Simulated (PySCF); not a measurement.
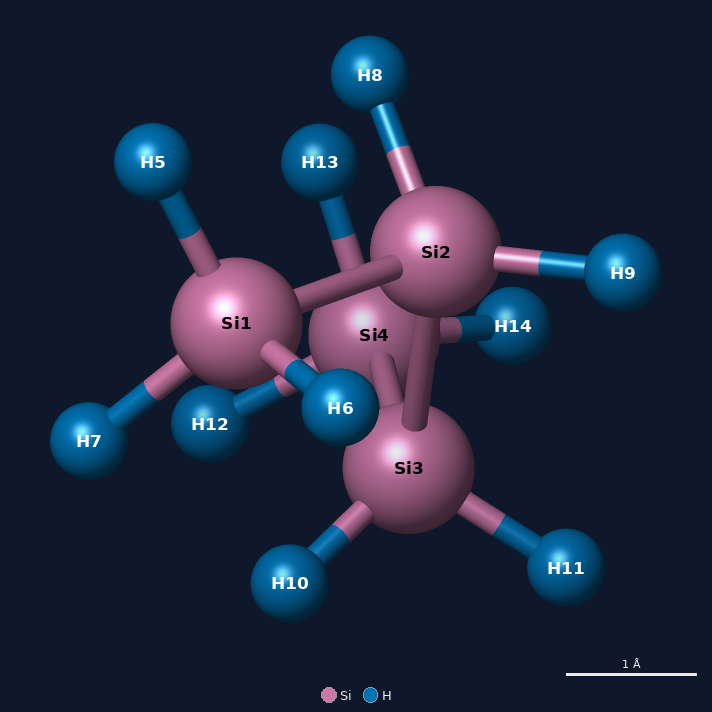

Geometry: a frame of a GFN2-xTB molecular-dynamics simulation, not a minimum.

Which atoms are bonded, and how long are the bonds?

| bond | length (Å) | order |
| --- | --- | --- |
| Si1–Si2 | 2.328 | single |
| Si1–H5 | 1.502 | single |
| Si1–H6 | 1.492 | single |
| Si1–H7 | 1.560 | single |
| Si2–Si3 | 2.369 | single |
| Si2–H8 | 1.516 | single |
| Si2–H9 | 1.516 | single |
| Si3–Si4 | 2.344 | single |
| Si3–H10 | 1.356 | single |
| Si3–H11 | 1.437 | single |
| Si4–H12 | 1.543 | single |
| Si4–H13 | 1.407 | single |
| Si4–H14 | 1.472 | single |

Run time: the PBE0/pcSseg-1 NMR shielding run behind this (14 atoms in its input) took 36 s on one thread (processor not recorded).
